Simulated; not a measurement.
# A thicker film of SrTe (110) from two thinner ones

In a field along its normal an insulating film takes a dipole p. Written as a length, p/(ε₀AE), it should grow by 1 − 1/ε for each ångström added.

How it was computed: unnamed code, plane waves with PAW datasets (the program's set soft_2), PBEsol; rocksalt films relaxed at a bulk in-plane lattice constant near the measured one, then held in weak fields of both signs with a dipole correction (A is the cell's area, E the outer field).

| run | distance between the outer atoms (Å) | p/(ε₀AE) (Å) |
| --- | --- | --- |
| 5 units | 9.376 | 10.748 |
| 8 units | 16.365 | 16.581 |
| 12 units | 25.652 | ? |

**Question.** What value belongs in the row marked “?”, and how far can the other rows tell?

Two rows fix a line: slope = (16.581 − 10.748) / (16.365 − 9.376) = 0.8346, intercept 2.9228. That slope means ε = 1/(1 − 0.8346) = 6.05. At 25.652 it gives 0.8346 × 25.652 + 2.9228 = 24.332 Å, beyond the rows fitted. Rounding of the rows alone allows about ±0.003 Å there; two rows can't show whether the line holds.

The run itself gives 24.365 Å: a miss of +0.033 Å, or 0.1 % of the value. The length is met to within 1 %, though ε is more sensitive than the length: the two thickest films give ε = 6.18.

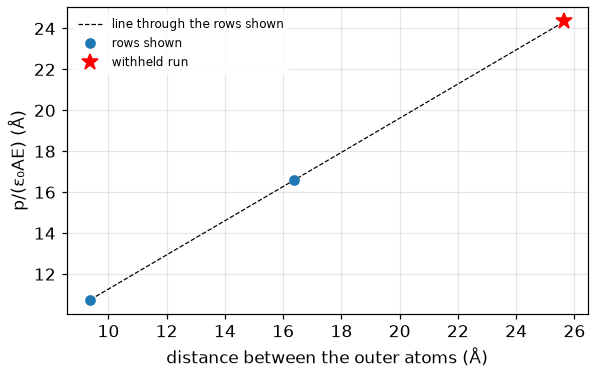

The fit and the withheld run.

Caveats: This is the electronic response alone. A unit is one step of the cut along the normal (a plane, a pair of planes or a cell), and the layers relax along it, away from their bulk spacing where the functional's lattice constant differs from the one held.

Measured cost of this study's runs, whether or not they are used above (PBEsol, SrTe, k-mesh 6×4×1, cutoff 420 eV), all on 4 threads of Arm Neoverse V1, shared host:

| run | atoms | runs | wall time |
| --- | --- | --- | --- |
| relaxation of atoms | 10 | 3 | 94 s to 2.1 min each |
| SCF | 10 | 2 | 43 s each |
| relaxation of atoms | 16 | 1 | 6.2 min |
| SCF | 16 | 2 | 1.8 min each |
| relaxation of atoms and DOS | 24 | 1 | 14 min |
| SCF | 24 | 2 | 4.1 min each |
| relaxation of atoms | 24 | 2 | 8.4 to 8.8 min each |
